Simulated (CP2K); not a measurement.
# CH2F3N (SMILES NC(F)(F)F): PM6

Aim: the vertical ionisation energy of CH2F3N at PM6, from 2 runs. 

The results are computed with CP2K 2026.2.

1 further run of the same task is left out (it didn't finish).

## (1) The system as given

CH2F3N has 7 atoms, charge 0, and is taken as a singlet. SMILES: `NC(F)(F)F`. The shape is that of a GFN2-xTB optimisation.

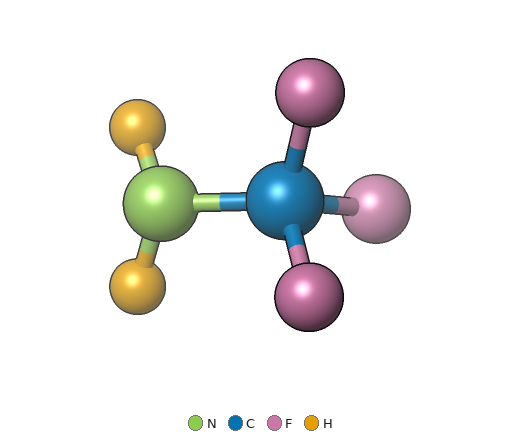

The structure, seen from a chosen angle (nitrogen green, carbon blue, fluorine pink, hydrogen amber).

## (2) Energy and forces at PM6

Contents of molecule.xyz:

```xyz
7

N      0.148450     0.555550     0.699420
C      0.042200    -0.396590    -0.295710
F     -0.874300    -0.114950    -1.275680
F     -0.331390    -1.579950     0.197580
F      1.199030    -0.564400    -0.938390
H     -0.696230     0.662450     1.241780
H      0.512250     1.437890     0.371010
```

Contents of qs.inp:

```
&GLOBAL
  PROJECT_NAME qs
  RUN_TYPE ENERGY_FORCE
  PRINT_LEVEL MEDIUM
&END

&FORCE_EVAL
  METHOD QUICKSTEP
  &DFT
    CHARGE 0
    MULTIPLICITY 1
    &QS
      METHOD PM6
      EPS_DEFAULT 1.0E-10
      &SE
        &COULOMB
          CUTOFF [angstrom] 50
          RC_RANGE [angstrom] 0
        &END
        &EXCHANGE
          CUTOFF [angstrom] 50
          RC_RANGE [angstrom] 0
        &END
      &END
    &END
    &POISSON
      PERIODIC NONE
      POISSON_SOLVER ANALYTIC
    &END
    &SCF
      SCF_GUESS ATOMIC
      EPS_SCF 1.0E-07
      MAX_SCF 30
      &OT ON
        MINIMIZER DIIS
        PRECONDITIONER FULL_ALL
      &END
      &OUTER_SCF
        EPS_SCF 1.0E-07
        MAX_SCF 8
      &END
    &END
    &PRINT
      &MOMENTS
        PERIODIC F
        REFERENCE COM
        MAX_MOMENT 1
      &END
      &MO_CUBES
        NLUMO 5
        NHOMO -1
        WRITE_CUBE F
      &END
      &HIRSHFELD OFF
      &END
    &END
  &END
  &SUBSYS
    &CELL
      ABC [angstrom] 14.1 15 14.5
      PERIODIC NONE
    &END
    &TOPOLOGY
      COORD_FILE_NAME molecule.xyz
      COORD_FILE_FORMAT XYZ
      &CENTER_COORDINATES
      &END
    &END
  &END
  &PRINT
    &FORCES ON
    &END
  &END
&END
```

Launch:

```bash
$ OMP_NUM_THREADS=1 cp2k.psmp qs.inp > qs.out
```

The log of the run:

```text
CP2K| version string:                                       CP2K version 2026.2
[...]
 GLOBAL| Method name                                                        CP2K
[...]
 GLOBAL| Run type                                                   ENERGY_FORCE
[...]
                             - Atoms:                                          7
[...]
                             - Spherical basis functions:                     22
[...]
 Number of electrons:                                                         32
[...]
     1 OT DIIS     0.15E+00    0.0     0.32537975       -59.6973529064 -5.97E+01
[...]
     9 OT DIIS     0.15E+00    0.0     0.00000003       -64.0648095279 -2.44E-12
  *** SCF run converged in     9 steps ***
  Core-core repulsion energy [eV]:                           2715.09832839387036
  Core Hamiltonian energy [eV]:                             -2912.01617517305749
  Two-electron integral energy [eV]:                        -3092.74855396108887
  Electronic energy [eV]:                                   -4458.39045215360238
  Total energy [eV]:                                        -1743.29212375973134
  Atomic reference energy [eV]:                              1736.40648342984082
  Heat of formation [kcal/mol]:                              -158.78665076132697
[...]
 SE_DIPOLE| Moment [Debye]          0.73158653      -2.23681655      -0.95033883
 SE_DIPOLE| Derivative [a.u.]       0.00000000       0.00000000       0.00000000
 *** WARNING in qs_scf_post_se.F:140 :: Printing of MO cube files not ***
 *** implemented for Semi-Empirical method.                           ***
 ENERGY| Total FORCE_EVAL ( QS ) energy [hartree]            -64.064809527858898
 FORCES| Atomic forces [hartree/bohr]
 FORCES|   Atom     x               y               z               |f|
 FORCES|      1  1.57461649E-03  3.53388136E-02  3.38132149E-02   4.89351067E-02
 FORCES|      2 -8.51722288E-03 -3.07999180E-02 -3.71464418E-02   4.90003691E-02
 FORCES|      3  8.55211718E-03 -8.45789074E-03  3.80158936E-03   1.26145434E-02
 FORCES|      4 -2.52191387E-04 -6.49779863E-03 -7.64833528E-03   1.00390249E-02
 FORCES|      5 -4.65414616E-04 -7.44225763E-03 -7.42515300E-03   1.05231510E-02
 FORCES|      6 -3.37963849E-03  6.99243777E-03  9.44823779E-03   1.22305086E-02
 FORCES|      7  2.48773370E-03  1.08666136E-02  5.15688804E-03   1.22827360E-02
 FORCES| Sum    -1.04777298E-15 -3.33066907E-16 -4.71844785E-16
 FORCES| Total atomic force                                       1.19641100E-15
[...]
```

It took 1.4 s on 1 thread of AMD EPYC 7R43 (Zen 3), shared host; peak memory 0.18 GiB.

## (3) The doublet cation, same level

molecule.xyz is that of step 2.

Contents of run.inp:

```
&GLOBAL
  PROJECT_NAME run
  RUN_TYPE ENERGY_FORCE
  PRINT_LEVEL MEDIUM
&END

&FORCE_EVAL
  METHOD Quickstep
  &DFT
    CHARGE 1
    MULTIPLICITY 2
    UNRESTRICTED_KOHN_SHAM T
    &QS
      METHOD PM6
      EPS_DEFAULT 1.0E-10
      &SE
        &COULOMB
          CUTOFF [angstrom] 50
          RC_RANGE [angstrom] 0
        &END
        &EXCHANGE
          CUTOFF [angstrom] 50
          RC_RANGE [angstrom] 0
        &END
      &END
    &END
    &POISSON
      PERIODIC NONE
      POISSON_SOLVER ANALYTIC
    &END
    &SCF
      SCF_GUESS ATOMIC
      EPS_SCF 1.0E-07
      MAX_SCF 80
      ADDED_MOS 2
      &DIAGONALIZATION
        ALGORITHM STANDARD
      &END
      &MIXING
        METHOD DIRECT_P_MIXING
        ALPHA 0.4
      &END
    &END
    &PRINT
      &MOMENTS
        PERIODIC F
        REFERENCE COM
        MAX_MOMENT 1
      &END
      &MO ON
        ENERGIES T
        OCCUPATION_NUMBERS T
        NDIGITS 6
        &EACH
          QS_SCF 0
        &END
        ADD_LAST NUMERIC
      &END
      &HIRSHFELD OFF
      &END
    &END
  &END
  &SUBSYS
    &CELL
      ABC 14.1 15 14.5
      PERIODIC NONE
    &END
    &TOPOLOGY
      COORD_FILE_NAME molecule.xyz
      COORD_FILE_FORMAT XYZ
      &CENTER_COORDINATES
      &END
    &END
  &END
  &PRINT
    &FORCES ON
    &END
  &END
&END
```

Launch:

```bash
$ OMP_NUM_THREADS=1 cp2k.psmp run.inp > run.out
```

The log of the run:

```text
CP2K| version string:                                       CP2K version 2026.2
[...]
 GLOBAL| Method name                                                        CP2K
[...]
 GLOBAL| Run type                                                   ENERGY_FORCE
[...]
                             - Atoms:                                          7
[...]
                             - Spherical basis functions:                     22
[...]
 Number of electrons:                                                         16
[...]
     1 P_Mix/Diag. 0.40E+00    0.0     0.34479423       -58.0019436239 -5.80E+01
[...]
    24 DIIS/Diag.  0.29E-07    0.0     0.00000004       -63.6650974027  2.13E-14
  *** SCF run converged in    24 steps ***
  Core-core repulsion energy [eV]:                           2715.09832839387036
  Core Hamiltonian energy [eV]:                             -2835.43943144962532
  Two-electron integral energy [eV]:                        -3224.14860126808480
  Electronic energy [eV]:                                   -4447.51373208366749
  Total energy [eV]:                                        -1732.41540368979736
  Atomic reference energy [eV]:                              1736.40648342984082
  Heat of formation [kcal/mol]:                                92.03649253823090
[...]
 SE_DIPOLE| Moment [Debye]          0.37838348      -5.50063614      -4.37434679
 SE_DIPOLE| Derivative [a.u.]       0.00000000       0.00000000       0.00000000
 ENERGY| Total FORCE_EVAL ( QS ) energy [hartree]            -63.665097402695714
 FORCES| Atomic forces [hartree/bohr]
 FORCES|   Atom     x               y               z               |f|
 FORCES|      1 -3.39923685E-02  7.45264072E-02  1.96010105E-02   8.42250918E-02
 FORCES|      2 -9.09028570E-05 -8.21680847E-02 -7.12790903E-02   1.08776427E-01
 FORCES|      3  9.28453194E-03  1.63421357E-03  1.37466125E-02   1.66686095E-02
 FORCES|      4 -2.90313003E-04 -8.22465947E-03 -2.72653565E-03   8.66967714E-03
 FORCES|      5  4.22852203E-03 -5.85416340E-03 -6.06874087E-03   9.43298698E-03
 FORCES|      6 -1.14118021E-03  2.58678222E-03  3.17072554E-02   3.18330612E-02
 FORCES|      7  2.20017106E-02  1.74995046E-02  1.50194884E-02   3.18730758E-02
 FORCES| Sum     9.02056208E-17  1.11022302E-16  5.55111512E-17
 FORCES| Total atomic force                                       1.53442151E-16
[...]
```

Run time: 1.1 s. Hardware: 1 thread of AMD EPYC 7R43 (Zen 3), shared host; peak memory 0.18 GiB.

## (4) Results

At PM6:

| quantity | value |
| --- | --- |
| singlet CH2F3N: total energy | -64.06481 Eh |
| singlet CH2F3N: dipole moment | 2.54 D |
| singlet CH2F3N: heat of formation at this unrelaxed shape | -158.8 kcal/mol |
| singlet CH2F3N: largest force on an atom | 2.520 eV/Å |
| doublet cation: total energy | -63.66510 Eh |
| doublet cation: HOMO energy (highest over α and β) | -20.89 eV |
| doublet cation: LUMO energy (lowest over α and β) | -10.31 eV |
| doublet cation: heat of formation at this unrelaxed shape | 92.0 kcal/mol |
| doublet cation: largest force on an atom | 5.594 eV/Å |
| vertical ionisation energy (to the doublet cation) | 10.877 eV |

Removing an electron at fixed nuclei costs 10.88 eV (251 kcal/mol). The largest force (singlet CH2F3N) is 2.52 eV/Å: the shape isn't a stationary point for this species at this level.
